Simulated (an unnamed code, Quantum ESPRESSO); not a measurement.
# 1T-NiO2, 1 layer in a field-effect set-up, part 3 of 8

Wanted: induced charge and band edges of 1T-NiO2, 1 layer beside a charged plate.

Quantum ESPRESSO 7.5; plane-wave DFT, LDA, GBRV ultrasoft pseudopotentials; geometry by the unnamed code with PAW datasets.

So far. Step 3 (SCF with pw.x: neutral sheet, no gate): The run needed 22 iterations to bring the estimated error under 1e-07 Ry.

### 6. Bands along a path: neutral sheet, no gate

The density is frozen and the levels are solved along a path.

Input file g0.bands.in:

```
&control
  prefix = 'g0.bands'
  outdir = './out'
  pseudo_dir = './pseudo'
  calculation = 'bands'
  tefield = .true.
  dipfield = .true.
/
&system
  ibrav = 0
  nat = 3
  ntyp = 2
  ecutwfc = 40
  ecutrho = 200
  occupations = 'smearing'
  smearing = 'fd'
  degauss = 0.004
  edir = 3
  emaxpos = 0.229769
  eopreg = 0.01
  eamp = 0.0
  nbnd = 21
/
&electrons
  conv_thr = 1e-07
  mixing_beta = 0.4
  electron_maxstep = 120
  mixing_mode = 'local-TF'
/
ATOMIC_SPECIES
  O   15.9990  o_lda_v1.2.uspp.F.UPF
  Ni  58.6934  ni_lda_v1.4.uspp.F.UPF
CELL_PARAMETERS angstrom
  2.82040935733560 0.00000000000000 0.00000000000000
  -1.41020467866780 2.44254615252397 0.00000000000000
  0.00000000000000 0.00000000000000 23.98981920010000
ATOMIC_POSITIONS crystal
  O   0.666666666667 0.333333333333 0.460725530457
  Ni  -0.000000000000 -0.000000000000 0.499999994732
  O   0.333333333333 0.666666666667 0.539274474811
K_POINTS crystal_b
4
  0.0000000000 0.0000000000 0.0000000000 14
  0.5000000000 0.0000000000 0.0000000000 14
  0.3333333333 0.3333333333 0.0000000000 14
  0.0000000000 0.0000000000 0.0000000000 1
```

Command:

```bash
$ cp -r out/g0.save out/g0.bands.save
$ cp out/g0.xml out/g0.bands.xml
$ OMP_NUM_THREADS=1 mpirun -n 4 pw.x -nk 4 -in g0.bands.in > g0.bands.out
```

The program printed:

```text
[banner, memory and clock lines left out]
Program PWSCF v.7.5 starts

          URL

     Presently no symmetry can be used with electric field

     Atomic positions and unit cell read from directory:
     ./out/g0.bands.save/

     G-vector sticks info

     bravais-lattice index     =            0
     lattice parameter (alat)  =       5.3298  a.u.
     unit-cell volume          =    1115.2661 (a.u.)^3
     number of atoms/cell      =            3
     number of atomic types    =            2
     number of electrons       =        30.00
     number of Kohn-Sham states=           21
     kinetic-energy cutoff     =      40.0000  Ry
     charge density cutoff     =     200.0000  Ry
     Exchange-correlation=  SLA  PZ   NOGX NOGC
                           (   1   1   0   0   0   0   0)

     celldm(1)=   5.329801  celldm(2)=   0.000000  celldm(3)=   0.000000
     celldm(4)=   0.000000  celldm(5)=   0.000000  celldm(6)=   0.000000

     crystal axes: (cart. coord. in units of alat)
               a(1) = (   1.000000   0.000000   0.000000 )
               a(2) = (  -0.500000   0.866025   0.000000 )
               a(3) = (   0.000000   0.000000   8.505793 )

     reciprocal axes: (cart. coord. in units 2 pi/alat)
               b(1) = (  1.000000  0.577350 -0.000000 )
               b(2) = (  0.000000  1.154701  0.000000 )
               b(3) = (  0.000000 -0.000000  0.117567 )

     PseudoPot. # 1 for O  read from file:
     ./pseudo/o_lda_v1.2.uspp.F.UPF
     Pseudo is Ultrasoft + core correction, Zval =  6.0
     Generated by new atomic code, or converted to UPF format
     Using radial grid of  737 points,  5 beta functions with:
                l(1) =   0
                l(2) =   0
                l(3) =   1
                l(4) =   1
                l(5) =   2
     Q(r) pseudized with  8 coefficients,  rinner =    0.900   0.900   0.900
                                                       0.900   0.900

     PseudoPot. # 2 for Ni read from file:
     ./pseudo/ni_lda_v1.4.uspp.F.UPF
     Pseudo is Ultrasoft + core correction, Zval = 18.0
     Generated by new atomic code, or converted to UPF format
     Using radial grid of  865 points,  6 beta functions with:
                l(1) =   0
                l(2) =   0
                l(3) =   1
                l(4) =   1
                l(5) =   2
                l(6) =   2
     Q(r) pseudized with 10 coefficients,  rinner =    0.980   0.980   0.980
                                                       0.980   0.980

     atomic species   valence    mass     pseudopotential
     O                 6.00    15.99900     O ( 1.00)
     Ni               18.00    58.69340     Ni( 1.00)

     No symmetry found

   Cartesian axes

     site n.     atom                  positions (alat units)
         1        O      tau(   1) = (   0.5000000   0.2886751   3.9188362  )
         2        Ni     tau(   2) = (   0.0000000   0.0000000   4.2528966  )
         3        O      tau(   3) = (  -0.0000000   0.5773503   4.5869573  )

     number of k points=    43  Fermi-Dirac smearing, width (Ry)=  0.0040
                       cart. coord. in units 2pi/alat
        k(    1) = (   0.0000000   0.0000000   0.0000000), wk =   0.0465116
        k(    2) = (   0.0357143   0.0206197   0.0000000), wk =   0.0465116
        k(    3) = (   0.0714286   0.0412393   0.0000000), wk =   0.0465116
        k(    4) = (   0.1071429   0.0618590   0.0000000), wk =   0.0465116
        k(    5) = (   0.1428571   0.0824786   0.0000000), wk =   0.0465116
        k(    6) = (   0.1785714   0.1030983   0.0000000), wk =   0.0465116
        k(    7) = (   0.2142857   0.1237179   0.0000000), wk =   0.0465116
        k(    8) = (   0.2500000   0.1443376   0.0000000), wk =   0.0465116
        k(    9) = (   0.2857143   0.1649572   0.0000000), wk =   0.0465116
        k(   10) = (   0.3214286   0.1855769   0.0000000), wk =   0.0465116
        k(   11) = (   0.3571429   0.2061965   0.0000000), wk =   0.0465116
        k(   12) = (   0.3928571   0.2268162   0.0000000), wk =   0.0465116
        k(   13) = (   0.4285714   0.2474358   0.0000000), wk =   0.0465116
        k(   14) = (   0.4642857   0.2680555   0.0000000), wk =   0.0465116
        k(   15) = (   0.5000000   0.2886751   0.0000000), wk =   0.0465116
        k(   16) = (   0.4880952   0.3092948   0.0000000), wk =   0.0465116
        k(   17) = (   0.4761905   0.3299144   0.0000000), wk =   0.0465116
        k(   18) = (   0.4642857   0.3505341   0.0000000), wk =   0.0465116
        k(   19) = (   0.4523810   0.3711537   0.0000000), wk =   0.0465116
        k(   20) = (   0.4404762   0.3917734   0.0000000), wk =   0.0465116
        k(   21) = (   0.4285714   0.4123930   0.0000000), wk =   0.0465116
        k(   22) = (   0.4166667   0.4330127   0.0000000), wk =   0.0465116
        k(   23) = (   0.4047619   0.4536324   0.0000000), wk =   0.0465116
        k(   24) = (   0.3928571   0.4742520   0.0000000), wk =   0.0465116
        k(   25) = (   0.3809524   0.4948717   0.0000000), wk =   0.0465116
        k(   26) = (   0.3690476   0.5154913   0.0000000), wk =   0.0465116
        k(   27) = (   0.3571429   0.5361110   0.0000000), wk =   0.0465116
        k(   28) = (   0.3452381   0.5567306   0.0000000), wk =   0.0465116
        k(   29) = (   0.3333333   0.5773503   0.0000000), wk =   0.0465116
        k(   30) = (   0.3095238   0.5361110   0.0000000), wk =   0.0465116
        k(   31) = (   0.2857143   0.4948717   0.0000000), wk =   0.0465116
        k(   32) = (   0.2619048   0.4536324   0.0000000), wk =   0.0465116
        k(   33) = (   0.2380952   0.4123930   0.0000000), wk =   0.0465116
        k(   34) = (   0.2142857   0.3711537   0.0000000), wk =   0.0465116
        k(   35) = (   0.1904762   0.3299144   0.0000000), wk =   0.0465116
        k(   36) = (   0.1666667   0.2886751   0.0000000), wk =   0.0465116
        k(   37) = (   0.1428571   0.2474358   0.0000000), wk =   0.0465116
        k(   38) = (   0.1190476   0.2061965   0.0000000), wk =   0.0465116
        k(   39) = (   0.0952381   0.1649572   0.0000000), wk =   0.0465116
        k(   40) = (   0.0714286   0.1237179   0.0000000), wk =   0.0465116
        k(   41) = (   0.0476190   0.0824786   0.0000000), wk =   0.0465116
        k(   42) = (   0.0238095   0.0412393   0.0000000), wk =   0.0465116
        k(   43) = (   0.0000000   0.0000000   0.0000000), wk =   0.0465116

     Dense  grid:    53011 G-vectors     FFT dimensions: (  24,  24, 216)

     Smooth grid:    38259 G-vectors     FFT dimensions: (  24,  24, 192)

     Check: negative core charge=   -0.000004

     The potential is recalculated from file :
     ./out/g0.bands.save/charge-density

[...]
-108.8268 -69.7453 -69.7107 -69.4130 -22.9565 -22.4918 -11.8600 -10.2156
   -10.1989  -9.0872  -8.2799  -7.3192  -6.9748  -6.8570  -6.3712  -3.9641
    -3.3594   5.9792   6.4399   6.9435   7.2856

          k = 0.4643 0.2681 0.0000 (  4764 PWs)   bands (ev):

  -108.8267 -69.7471 -69.7112 -69.4129 -22.8141 -22.5687 -11.9755 -10.2055
   -10.0909  -9.1214  -8.2060  -7.2782  -7.0969  -6.9739  -6.4443  -3.9079
    -3.3443   6.3699   6.9994   7.3877   7.7869

          k = 0.5000 0.2887 0.0000 (  4756 PWs)   bands (ev):

  -108.8266 -69.7477 -69.7114 -69.4128 -22.7276 -22.6328 -12.0156 -10.2025
   -10.0430  -9.1480  -8.1746  -7.2139  -7.1439  -7.0601  -6.4679  -3.8884
    -3.3390   6.5454   7.1511   7.6945   7.7964

          k = 0.4881 0.3093 0.0000 (  4750 PWs)   bands (ev):

  -108.8266 -69.7476 -69.7115 -69.4128 -22.7266 -22.6312 -12.0080 -10.2533
    -9.9886  -9.1479  -8.2053  -7.2651  -7.0911  -7.0575  -6.4545  -3.8888
    -3.3503   6.5663   7.1672   7.7031   7.8041

          k = 0.4762 0.3299 0.0000 (  4758 PWs)   bands (ev):

  -108.8266 -69.7474 -69.7120 -69.4127 -22.7237 -22.6267 -11.9856 -10.3409
    -9.8908  -9.1484  -8.2913  -7.3387  -7.0528  -7.0128  -6.4172  -3.8904
    -3.3838   6.6282   7.2151   7.7288   7.8271

          k = 0.4643 0.3505 0.0000 (  4758 PWs)   bands (ev):

  -108.8266 -69.7470 -69.7128 -69.4127 -22.7190 -22.6193 -11.9485 -10.4309
    -9.7836  -9.1526  -8.4171  -7.4132  -7.0503  -6.9313  -6.3627  -3.8932
    -3.4365   6.7289   7.2936   7.7714   7.8650

          k = 0.4524 0.3712 0.0000 (  4750 PWs)   bands (ev):

  -108.8265 -69.7463 -69.7139 -69.4126 -22.7123 -22.6096 -11.8970 -10.5172
    -9.6733  -9.1671  -8.5622  -7.4873  -7.0531  -6.8490  -6.2995  -3.8971
    -3.5046   6.8645   7.4008   7.8305   7.9170

          k = 0.4405 0.3918 0.0000 (  4746 PWs)   bands (ev):

  -108.8265 -69.7456 -69.7153 -69.4126 -22.7039 -22.5980 -11.8317 -10.5979
    -9.5619  -9.2074  -8.7002  -7.5616  -7.0618  -6.7673  -6.2361  -3.9025
    -3.5829   7.0304   7.5340   7.9059   7.9822

          k = 0.4286 0.4124 0.0000 (  4752 PWs)   bands (ev):

  -108.8264 -69.7447 -69.7169 -69.4125 -22.6938 -22.5854 -11.7535 -10.6720
    -9.4506  -9.2970  -8.7993  -7.6370  -7.0755  -6.6876  -6.1786  -3.9095
    -3.6658   7.2211   7.6901   7.9970   8.0591

          k = 0.4167 0.4330 0.0000 (  4754 PWs)   bands (ev):

  -108.8264 -69.7436 -69.7188 -69.4124 -22.6820 -22.5724 -11.6632 -10.7386
    -9.4425  -9.3404  -8.8463  -7.7147  -7.0931  -6.6108  -6.1310  -3.9179
    -3.7476   7.4306   7.8650   8.1034   8.1465

          k = 0.4048 0.4536 0.0000 (  4750 PWs)   bands (ev):

  -108.8263 -69.7424 -69.7208 -69.4123 -22.6687 -22.5601 -11.5623 -10.7972
    -9.6223  -9.2321  -8.8574  -7.7952  -7.1136  -6.5376  -6.0961  -3.9277
    -3.8227   7.6522   8.0528   8.2249   8.2443

          k = 0.3929 0.4743 0.0000 (  4748 PWs)   bands (ev):

  -108.8262 -69.7411 -69.7229 -69.4122 -22.6540 -22.5496 -11.4525 -10.8476
    -9.8139  -9.1268  -8.8504  -7.8792  -7.1355  -6.4688  -6.0754  -3.9385
    -3.8869   7.8781   8.2359   8.3605   8.3643

          k = 0.3810 0.4949 0.0000 (  4746 PWs)   bands (ev):

  -108.8262 -69.7397 -69.7250 -69.4121 -22.6380 -22.5420 -11.3367 -10.8896
   -10.0033  -9.0259  -8.8352  -7.9661  -7.1574  -6.4046  -6.0694  -3.9500
    -3.9375   8.0988   8.3723   8.5153   8.5358

          k = 0.3690 0.5155 0.0000 (  4742 PWs)   bands (ev):

  -108.8261 -69.7382 -69.7271 -69.4121 -22.6209 -22.5384 -11.2188 -10.9231
   -10.1803  -8.9321  -8.8172  -8.0532  -7.1775  -6.3445  -6.0781  -3.9724
    -3.9618   8.3032   8.4667   8.6850   8.7471

          k = 0.3571 0.5361 0.0000 (  4754 PWs)   bands (ev):

  -108.8261 -69.7366 -69.7293 -69.4120 -22.6028 -22.5402 -11.1066 -10.9484
   -10.3339  -8.8509  -8.7997  -8.1345  -7.1944  -6.2882  -6.1009  -3.9922
    -3.9734   8.4803   8.5389   8.8632   8.9589

          k = 0.3452 0.5567 0.0000 (  4756 PWs)   bands (ev):

  -108.8261 -69.7349 -69.7313 -69.4120 -22.5839 -22.5484 -11.0162 -10.9657
   -10.4466  -8.7931  -8.7850  -8.1973  -7.2061  -6.2344  -6.1363  -3.9983
    -3.9842   8.5888   8.6176   9.0271   9.1256

          k = 0.3333 0.5774 0.0000 (  4740 PWs)   bands (ev):

  -108.8261 -69.7332 -69.7332 -69.4119 -22.5656 -22.5628 -10.9767 -10.9750
   -10.4896  -8.7758  -8.7743  -8.2221  -7.2103  -6.1828  -6.1821  -3.9937
    -3.9936   8.6094   8.6794   9.1413   9.1451

          k = 0.3095 0.5361 0.0000 (  4745 PWs)   bands (ev):

  -108.8261 -69.7362 -69.7295 -69.4120 -22.6222 -22.5235 -11.0486 -10.9786
   -10.3677  -8.8732  -8.7755  -8.1302  -7.1900  -6.2980  -6.0830  -4.0078
    -3.9660   8.3394   8.4044   8.8369   9.3132

          k = 0.2857 0.4949 0.0000 (  4741 PWs)   bands (ev):

  -108.8262 -69.7382 -69.7258 -69.4122 -22.7191 -22.4821 -11.1325 -10.9678
   -10.1763  -9.0407  -8.8079  -7.9304  -7.1255  -6.4217  -5.9890  -4.0134
    -3.9369   7.6250   7.7175   8.4832   8.7130

          k = 0.2619 0.4536 0.0000 (  4755 PWs)   bands (ev):

  -108.8265 -69.7388 -69.7221 -69.4126 -22.8560 -22.4413 -11.1372 -10.9590
   -10.0300  -9.1802  -8.8736  -7.6866  -7.0249  -6.5150  -5.9059  -4.0078
    -3.9298   6.8558   6.9212   7.5356   7.9094

          k = 0.2381 0.4124 0.0000 (  4739 PWs)   bands (ev):

  -108.8268 -69.7379 -69.7185 -69.4131 -23.0289 -22.4024 -11.0532 -10.9670
    -9.9582  -9.2469  -8.9715  -7.4170  -6.9328  -6.5163  -5.8405  -3.9878
    -3.9575   6.1111   6.1322   6.6562   7.0582

          k = 0.2143 0.3712 0.0000 (  4747 PWs)   bands (ev):

  -108.8272 -69.7356 -69.7152 -69.4137 -23.2303 -22.3666 -10.9968 -10.8973
    -9.9539  -9.2241  -9.0956  -7.1330  -6.8983  -6.3838  -5.8012  -4.0211
    -3.9498   5.3846   5.4149   5.8575   6.2899

          k = 0.1905 0.3299 0.0000 (  4759 PWs)   bands (ev):

  -108.8277 -69.7320 -69.7120 -69.4145 -23.4497 -22.3348 -11.0384 -10.7133
    -9.9872  -9.2181  -9.1183  -6.8886  -6.8500  -6.1794  -5.7950  -4.1055
    -3.8896   4.6948   4.7758   5.1394   5.6054

          k = 0.1667 0.2887 0.0000 (  4757 PWs)   bands (ev):

  -108.8283 -69.7273 -69.7092 -69.4154 -23.6753 -22.3078 -11.0746 -10.5824
   -10.0322  -9.2621  -8.9477  -6.8746  -6.5949  -5.9713  -5.8278  -4.1779
    -3.8047   4.0699   4.2004   4.5012   5.0033

          k = 0.1429 0.2474 0.0000 (  4793 PWs)   bands (ev):

  -108.8289 -69.7222 -69.7067 -69.4163 -23.8957 -22.2858 -11.0921 -10.5659
   -10.1181  -9.1205  -8.7333  -6.8534  -6.4073  -5.9034  -5.7964  -4.1908
    -3.6984   3.5131   3.6929   3.9423   4.4819

          k = 0.1190 0.2062 0.0000 (  4797 PWs)   bands (ev):

  -108.8294 -69.7166 -69.7046 -69.4172 -24.1004 -22.2688 -11.0845 -10.6253
   -10.2601  -8.8089  -8.4923  -6.8248  -6.3281  -6.0150  -5.6703  -4.1028
    -3.5797   3.0252   3.2570   3.4632   4.0397

          k = 0.0952 0.1650 0.0000 (  4805 PWs)   bands (ev):

  -108.8300 -69.7112 -69.7028 -69.4180 -24.2801 -22.2564 -11.0533 -10.7079
   -10.4175  -8.4284  -8.2397  -6.7866  -6.3744  -6.1374  -5.5974  -3.9163
    -3.4630   2.6065   2.8958   3.0657   3.6759

          k = 0.0714 0.1237 0.0000 (  4803 PWs)   bands (ev):

  -108.8304 -69.7065 -69.7014 -69.4187 -24.4275 -22.2478 -11.0064 -10.7869
   -10.5587  -8.0578  -7.9903  -6.7314  -6.5089  -6.2556  -5.5743  -3.6783
    -3.3624   2.2599   2.6117   2.7526   3.3905

          k = 0.0476 0.0825 0.0000 (  4805 PWs)   bands (ev):

  -108.8308 -69.7027 -69.7004 -69.4193 -24.5369 -22.2425 -10.9565 -10.8499
   -10.6674  -7.7627  -7.7592  -6.6591  -6.6523  -6.3754  -5.5917  -3.4507
    -3.2880   1.9944   2.4066   2.5270   3.1844

          k = 0.0238 0.0412 0.0000 (  4841 PWs)   bands (ev):

  -108.8310 -69.7004 -69.6999 -69.4196 -24.6041 -22.2396 -10.9187 -10.8904
   -10.7353  -7.5872  -7.5757  -6.7748  -6.5634  -6.4776  -5.6298  -3.2885
    -3.2440   1.8250   2.2826   2.3911   3.0593

          k = 0.0000 0.0000 0.0000 (  4831 PWs)   bands (ev):

  -108.8311 -69.6996 -69.6996 -69.4197 -24.6267 -22.2387 -10.9043 -10.9043
   -10.7582  -7.5160  -7.5160  -6.8201  -6.5202  -6.5202  -5.6507  -3.2294
    -3.2294   1.7664   2.2410   2.3457   3.0173

     XML data file, pseudopotentials, collected wavefunctions

[key lines of the parts left out:]
Dipole field         -0.0000 Ry au,
```

Read from the output:

```
valence top, on the run's zero       : -5.574 eV
conduction bottom, on the run's zero : -4.346 eV
gap by band count                    : 1.228 eV
```

Band numbers count within the set of bands kept for display. The electronic bands at the labelled points (eV, zero at the highest filled level of the SCF mesh; v1 is the highest filled band, c1 the lowest empty one):

| point | v4 | v3 | v2 | v1 | c1 | c2 |
| --- | --- | --- | --- | --- | --- | --- |
| Γ | -1.25 | -0.95 | -0.95 | -0.08 | 2.34 | 2.34 |
| M | -1.64 | -1.57 | -1.49 | -0.90 | 1.68 | 2.23 |
| K | -2.65 | -1.64 | -0.61 | -0.61 | 1.58 | 1.58 |
| Γ | -1.25 | -0.95 | -0.95 | -0.08 | 2.34 | 2.34 |

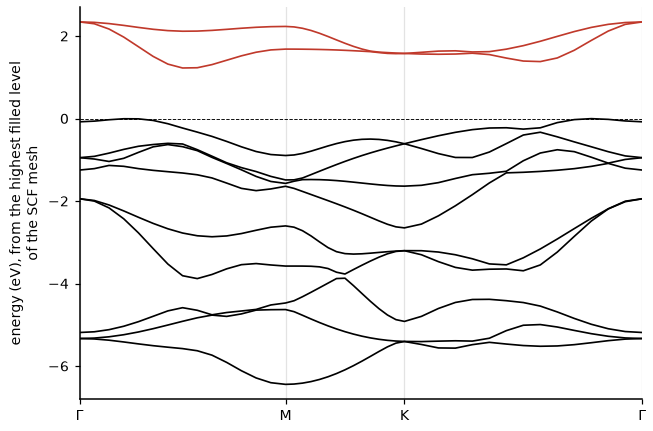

Electronic bands along the path; lines of filled and empty bands in two colours.

Along this path the valence top lies between K and Γ and the conduction bottom between Γ and M.

[end of part 3 of 8]

[Logs are printed without paths, hosts, clocks, repeated set-up lines and the standing remarks that a program may print on its own settings, such as how far it seeks lower states.]

[Hosts, paths, dates, database ids (printed as entryN), source tags and the programs' standing remarks are cut or masked in the printed files.]

[Maps of the electrostatic potential energy from the unnamed code leave out the sawtooth potential of an applied field or a dipole correction, so their vacuum need not be flat; planar profiles and work functions include it.]
